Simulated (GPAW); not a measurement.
# In chain with an O atom on top of one atom: one junction, four ways to compute it

The conductance of an In chain with an O atom on top of one atom at zero bias, for electrons of each energy, on one geometry (GPAW), by PBE and DZP basis; PBE and SZP basis; PBE and SZ basis; LDA and DZP basis. SZ, SZP and DZP are atomic-orbital bases of growing size. The atoms stand where they were built, without relaxation. Spin–orbit coupling is left out. Both spins are treated alike.

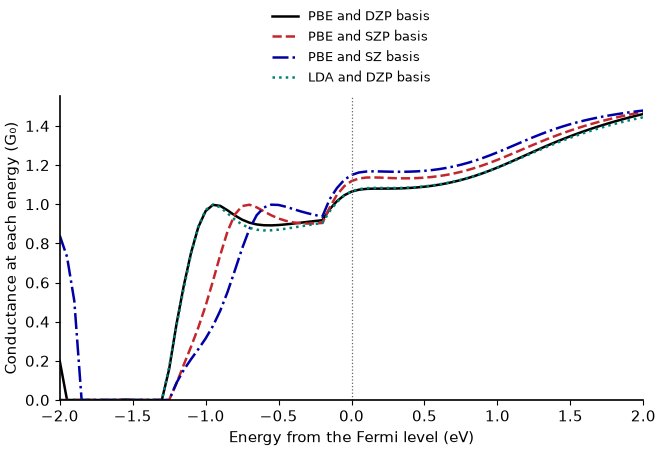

```
              run  conductance at the Fermi level (G₀ = 2e²/h)
PBE and DZP basis                                         1.06
PBE and SZP basis                                         1.12
 PBE and SZ basis                                         1.15
LDA and DZP basis                                         1.07
```

At the Fermi level the conductances lie within 8 % of each other. The largest difference from the first one anywhere in the window is 0.73 G₀.

Wall times in the study that this comes from, which may hold more runs than are used here (GPAW, transmission, In11O, 12 atoms, k-mesh 1×1×3, transverse mesh 1×1), all on 1 thread of Arm Neoverse V1, shared host:

| level | basis | wall time |
| --- | --- | --- |
| PBE, LCAO | dzp | 80 s |
| PBE, LCAO | szp(dzp) | 68 s |
| PBE, LCAO | sz(dzp) | 44 s |
| LDA, LCAO | dzp | 77 s |
